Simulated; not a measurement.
# AlCl2F: molecular dynamics, part 2 of 2

Purpose: to follow the molecule's vibrations and see whether its bonds hold. The start is relaxed first. Runs: 166 steps of 2 fs at constant energy (fourth-order Milne integrator), with velocities drawn for 1500 K; 166 steps of 1 fs under a Nosé-Hoover thermostat at 300 K; 166 steps of 2 fs at constant energy, with velocities drawn for 100 K.

RKS PBE0-D4/def2-SVP. Earlier steps stand in the parts before.

## (10) Frames from the trajectory

Positions (Å) and forces (eV/Å):

```xyz
4
time_fs=21.0 T=273 dE=0.0748
Al    0.058   -0.059    0.036    0.193    0.387   -0.443
Cl   -0.049    0.014    2.125    0.175   -0.110   -0.398
Cl    1.864    0.014   -1.109   -0.951   -0.129    0.667
F    -1.409    0.033   -0.757    0.583   -0.148    0.174
4
time_fs=42.0 T=295 dE=0.1133
Al    0.129   -0.085    0.023   -0.096    0.431    1.056
Cl   -0.107    0.021    2.119    0.450   -0.175   -0.527
Cl    1.832    0.018   -1.136    0.144   -0.133    0.070
F    -1.341    0.047   -0.676   -0.498   -0.123   -0.599
4
time_fs=62.0 T=320 dE=0.1913
Al    0.171   -0.041    0.102   -1.012    0.203   -1.800
Cl   -0.125    0.008    2.073    0.234   -0.037    1.867
Cl    1.796    0.007   -1.150    0.486   -0.064    0.026
F    -1.299    0.030   -0.676    0.292   -0.101   -0.093
4
time_fs=83.0 T=256 dE=0.0972
Al    0.141    0.038    0.073    0.225   -0.173    0.476
Cl   -0.118   -0.013    2.140    0.374    0.064   -0.158
Cl    1.795   -0.014   -1.164    0.288    0.057    0.210
F    -1.269   -0.004   -0.733   -0.887    0.053   -0.527
4
time_fs=104.0 T=372 dE=0.1094
Al    0.093    0.061    0.057   -0.661   -0.399   -0.162
Cl   -0.071   -0.020    2.182    0.234    0.127   -1.060
Cl    1.824   -0.020   -1.144   -0.405    0.115    0.577
F    -1.342   -0.012   -0.827    0.832    0.157    0.645
4
time_fs=124.0 T=271 dE=0.0368
Al    0.027    0.038    0.049    1.084   -0.191   -0.073
Cl   -0.013   -0.014    2.131   -0.009    0.061   -0.258
Cl    1.815   -0.016   -1.078   -0.506    0.072    0.476
F    -1.341    0.002   -0.844   -0.569    0.058   -0.146
4
time_fs=145.0 T=348 dE=0.0512
Al    0.044   -0.007    0.018   -1.448    0.064   -0.047
Cl    0.031   -0.004    2.069   -0.081   -0.016    0.449
Cl    1.781   -0.005   -0.994    1.168   -0.018   -0.704
F    -1.383    0.026   -0.841    0.362   -0.030    0.302
4
time_fs=166.0 T=332 dE=0.0553
Al   -0.033   -0.051   -0.012    1.100    0.252    0.078
Cl    0.071    0.007    2.041   -0.212   -0.082    0.367
Cl    1.833    0.005   -0.954   -0.347   -0.097   -0.102
F    -1.443    0.050   -0.823   -0.542   -0.073   -0.343
```

Reading of run 2. Against a set 300 K the second half averages 299 K with a spread of 36 K. A thermostat time of 3 fs is as short as the fastest vibrations or shorter, so the thermostat can drive swings of its own. The conserved energy strays from its start by at most 0.11 meV/atom, 0.6 % of the mean kinetic energy, so a step of 1 fs is short enough over this time. The bonds all hold.

## (11) Run 3

166 steps of 2 fs at constant energy, with velocities drawn for 100 K, from the relaxed start.

input.yaml reads:

```yaml
crystal:
  periodic: [false, false, false]
  atoms:
    - { symbol: Al, position_ang: [0.037218, 0.0, 0.021481] }
    - { symbol: Cl, position_ang: [0.006423, 0.0, 2.093147] }
    - { symbol: Cl, position_ang: [1.815941, 0.0, -1.041013] }
    - { symbol: F, position_ang: [-1.391881, 0.0, -0.803615] }
basis:
  gaussian: { orbitals: def2-SVP }
hamiltonian:
  xc: pbe0
  dispersion: d4
md:
  timestep: 2.0
  n_steps: 166
  ensemble: nve
  temperature: 100.0
  initial_velocities: maxwell_boltzmann
  seed: 400600
```

Command:

```
> dft run input.yaml --threads 1 --pin off --max-ram 2048MiB --backend cpu --events-out ev --progress --plain --runs-dir out
```

The log of the run (excerpt; [...] marks lines left out):

```text
Warning: RAYON_NUM_THREADS=1 ignored (pool sized by the plan → 1); use --threads N
[...]
Functional definition: PBE0
[...]
646 factors; integrals over basis functions are off by at most 4.1e-4 eV
[...]
mean field -34338.88679467 eV, -1261.9308139708 hartree, gradient 1.9e-5 eV, S^2 0.000000; 0 other end points of the search recorded, 0 dependent functions left out
[...]
reference -34338.88681964 eV, -1261.9308148883 hartree; 28, 28 occupied and 40, 40 virtual orbitals, 646 factors
md step     0: t =     0.00 fs  T =   100.0 K  F+E_penalty+E_count = -34338.97806704 eV  E_kin = 0.025852 eV  conserved = -34338.95221504 eV  (25 SCF iters)
[...]
md step    21: t =    42.00 fs  T =    21.2 K  F+E_penalty+E_count = -34338.95750448 eV  E_kin = 0.005480 eV  conserved = -34338.95202406 eV  (24 SCF iters)
[...]
md step    42: t =    84.00 fs  T =    48.3 K  F+E_penalty+E_count = -34338.96447814 eV  E_kin = 0.012480 eV  conserved = -34338.95199792 eV  (22 SCF iters)
[...]
md step    63: t =   126.00 fs  T =    74.5 K  F+E_penalty+E_count = -34338.97145740 eV  E_kin = 0.019261 eV  conserved = -34338.95219627 eV  (23 SCF iters)
[...]
md step    82: t =   164.00 fs  T =    40.6 K  F+E_penalty+E_count = -34338.96265448 eV  E_kin = 0.010497 eV  conserved = -34338.95215723 eV  (23 SCF iters)
md step    83: t =   166.00 fs  T =    32.0 K  F+E_penalty+E_count = -34338.96039554 eV  E_kin = 0.008285 eV  conserved = -34338.95211101 eV  (24 SCF iters)
```

## (12) The output, continued: dynamics from the start

Output, continued (excerpt; [...] marks lines left out):

```text
md step    84: t =   168.00 fs  T =    21.3 K  F+E_penalty+E_count = -34338.95754879 eV  E_kin = 0.005505 eV  conserved = -34338.95204418 eV  (22 SCF iters)
[...]
md step   104: t =   208.00 fs  T =    57.1 K  F+E_penalty+E_count = -34338.96675594 eV  E_kin = 0.014769 eV  conserved = -34338.95198701 eV  (22 SCF iters)
[...]
md step   124: t =   248.00 fs  T =    22.9 K  F+E_penalty+E_count = -34338.95791622 eV  E_kin = 0.005929 eV  conserved = -34338.95198742 eV  (23 SCF iters)
[...]
md step   144: t =   288.00 fs  T =    56.8 K  F+E_penalty+E_count = -34338.96680934 eV  E_kin = 0.014689 eV  conserved = -34338.95212004 eV  (23 SCF iters)
[...]
md step   164: t =   328.00 fs  T =    70.0 K  F+E_penalty+E_count = -34338.97027888 eV  E_kin = 0.018093 eV  conserved = -34338.95218611 eV  (22 SCF iters)
[...]
md step   165: t =   330.00 fs  T =    71.0 K  F+E_penalty+E_count = -34338.97051368 eV  E_kin = 0.018346 eV  conserved = -34338.95216799 eV  (23 SCF iters)
[...]
md step   166: t =   332.00 fs  T =    66.6 K  F+E_penalty+E_count = -34338.96931239 eV  E_kin = 0.017205 eV  conserved = -34338.95210733 eV  (24 SCF iters)
Total energy: -34338.96933739 eV, -1261.9338473599 hartree
Atom 0 at     0.029241     0.036558     0.015320 Å, force     0.490001    -0.189452     0.291072 eV/Å
Atom 1 at     0.006530    -0.009060     2.094742 Å, force    -0.003999     0.064141    -0.142389 eV/Å
Atom 2 at     1.821205    -0.007605    -1.040350 Å, force    -0.138967     0.064017     0.064350 eV/Å
Atom 3 at    -1.390574    -0.020823    -0.799080 Å, force    -0.347035     0.061294    -0.213033 eV/Å
Dipole moment:     0.064676     0.058120     0.033073 e Å
```

It took 8.7 min on 1 thread of Arm Neoverse N1, shared host; peak memory 0.13 GiB.

## (13) The trajectory

One step in 12; energies are changes from step 0:

| time (fs) | T (K) | potential energy change (meV/atom) | total energy change (meV/atom) |
| --- | --- | --- | --- |
| 0.0 | 100 | 0.0 | 0.00 |
| 24.0 | 38 | 4.0 | 0.05 |
| 48.0 | 25 | 4.9 | 0.05 |
| 72.0 | 77 | 1.5 | 0.00 |
| 96.0 | 44 | 3.7 | 0.04 |
| 120.0 | 44 | 3.7 | 0.06 |
| 144.0 | 72 | 1.8 | 0.01 |
| 168.0 | 21 | 5.1 | 0.04 |
| 192.0 | 31 | 4.5 | 0.06 |
| 216.0 | 83 | 1.1 | 0.02 |
| 240.0 | 42 | 3.8 | 0.04 |
| 264.0 | 26 | 4.8 | 0.06 |
| 288.0 | 57 | 2.8 | 0.02 |
| 312.0 | 50 | 3.2 | 0.02 |
| 332.0 | 67 | 2.2 | 0.03 |

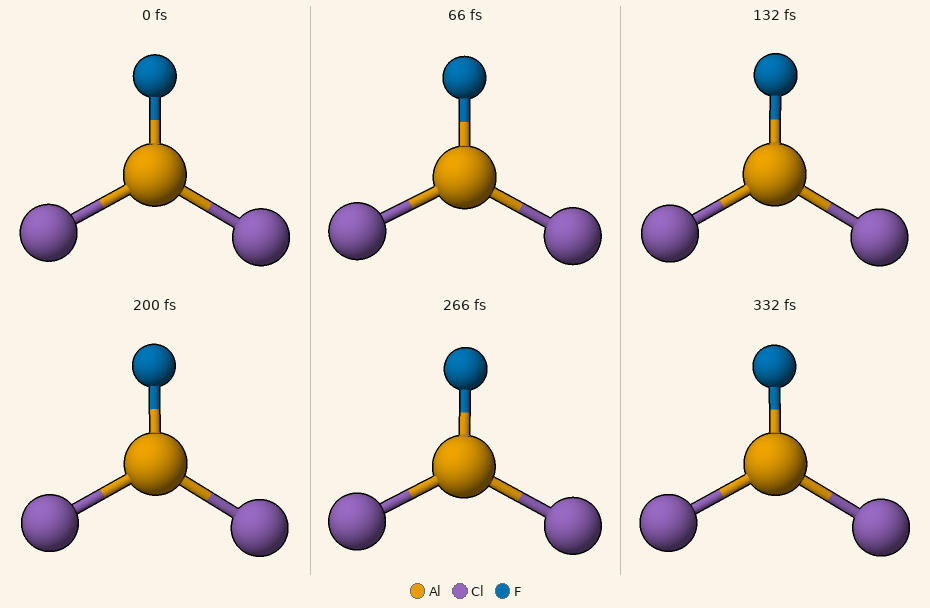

Six frames of the run, seen from a chosen angle. Sticks join atoms within a bonding distance in each frame.

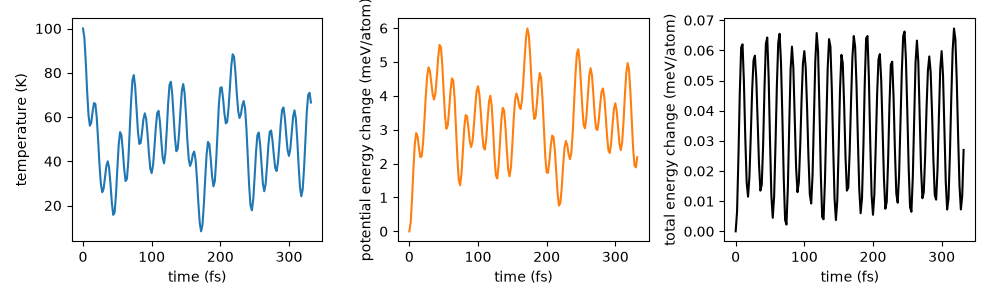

Time series of the run, each on its own scale.

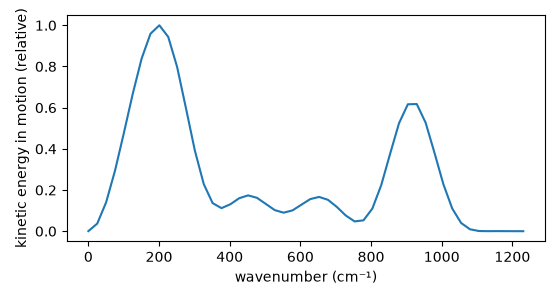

Power spectrum of the mass-weighted velocities; a run of 332 fs resolves no finer than about 200 cm⁻¹.

Maxima of the velocity power spectrum (cm⁻¹, relative height; resolution about 200 cm⁻¹): 200 (100), 450 (17), 650 (17), 930 (62).

## (14) Positions and forces

Extended XYZ, with forces in eV/Å:

```xyz
4
time_fs=42.0 T=21 dE=0.0206
Al    0.064    0.045    0.024    0.317   -0.224    0.561
Cl   -0.029   -0.011    2.107    0.121    0.082   -0.226
Cl    1.814   -0.010   -1.074    0.097    0.074    0.023
F    -1.361   -0.025   -0.771   -0.536    0.068   -0.358
4
time_fs=84.0 T=48 dE=0.0136
Al    0.050   -0.025    0.022    0.486    0.127    0.590
Cl   -0.017    0.006    2.113    0.073   -0.046   -0.365
Cl    1.815    0.007   -1.068   -0.028   -0.042    0.086
F    -1.366    0.011   -0.790   -0.532   -0.038   -0.310
4
time_fs=124.0 T=66 dE=0.0088
Al    0.021   -0.034    0.021    0.419    0.164    0.045
Cl    0.022    0.009    2.084   -0.056   -0.052    0.168
Cl    1.809    0.009   -1.025    0.019   -0.055   -0.036
F    -1.386    0.015   -0.815   -0.382   -0.056   -0.177
4
time_fs=166.0 T=32 dE=0.0177
Al    0.004    0.039    0.011    0.027   -0.229   -0.358
Cl    0.041   -0.008    2.078   -0.109    0.063    0.090
Cl    1.827   -0.008   -1.006   -0.291    0.071    0.043
F    -1.431   -0.025   -0.825    0.372    0.095    0.225
4
time_fs=208.0 T=57 dE=0.0113
Al    0.040    0.010    0.022   -0.649   -0.062   -0.513
Cl    0.015   -0.002    2.074   -0.015    0.016    0.415
Cl    1.815   -0.001   -1.024    0.172    0.017   -0.143
F    -1.411   -0.010   -0.800    0.492    0.029    0.242
4
time_fs=248.0 T=23 dE=0.0202
Al    0.064   -0.045    0.030   -0.673    0.267   -0.075
Cl   -0.019    0.011    2.115    0.085   -0.080   -0.302
Cl    1.817    0.012   -1.070    0.032   -0.073    0.063
F    -1.385    0.021   -0.802    0.556   -0.114    0.314
4
time_fs=290.0 T=63 dE=0.0096
Al    0.070    0.010    0.036   -0.410   -0.057    0.124
Cl   -0.023   -0.003    2.109    0.090    0.018   -0.077
Cl    1.801   -0.001   -1.071    0.329    0.017   -0.078
F    -1.356   -0.008   -0.798   -0.009    0.022    0.030
4
time_fs=332.0 T=67 dE=0.0088
Al    0.029    0.037    0.015    0.490   -0.190    0.291
Cl    0.006   -0.009    2.095   -0.004    0.064   -0.142
Cl    1.821   -0.008   -1.040   -0.139    0.064    0.064
F    -1.391   -0.021   -0.799   -0.347    0.061   -0.213
```

On run 3: The temperature starts at 100 K and averages 48 K in the second half, where it ranges from 8 to 88 K; a mean near half the start is what vibrations about a minimum give, since they share energy equally between motion and strain. The total energy strays from its start by at most 0.07 meV/atom, 2.1 % of the mean kinetic energy, fair for a step of 2 fs. No bond forms or breaks.

## (15) Outcome

What follows sums up all 2 parts.

| quantity | value |
| --- | --- |
| relaxation of the start | 4 moves, 0.420 eV lower |
| run 1: length | 166 steps of 2 fs |
| run 1: temperature, first and last step | 1500 and 756 K |
| run 1: temperature, second half | mean 716 K, from 40 to 1286 K |
| run 1: potential energy, second half | +51 meV/atom from this run's first step |
| run 1: largest change of the total energy | 0.17 meV/atom |
| run 1: bonds formed or broken | 0 |
| run 2: length | 166 steps of 1 fs |
| run 2: temperature, first and last step | 300 and 332 K |
| run 2: temperature, second half | mean 299 K, from 236 to 372 K |
| run 2: potential energy, second half | +16 meV/atom from this run's first step |
| run 2: largest change of the conserved energy | 0.11 meV/atom |
| run 2: bonds formed or broken | 0 |
| run 3: length | 166 steps of 2 fs |
| run 3: temperature, first and last step | 100 and 67 K |
| run 3: temperature, second half | mean 48 K, from 8 to 88 K |
| run 3: potential energy, second half | +3 meV/atom from this run's first step |
| run 3: largest change of the total energy | 0.07 meV/atom |
| run 3: bonds formed or broken | 0 |

What this shows: Mean temperatures of the second halves: 716 K, 299 K, 48 K. No bond formed or broke in any run. A run of 332 fs with 4 atoms shows the motion but fixes no equilibrium value.
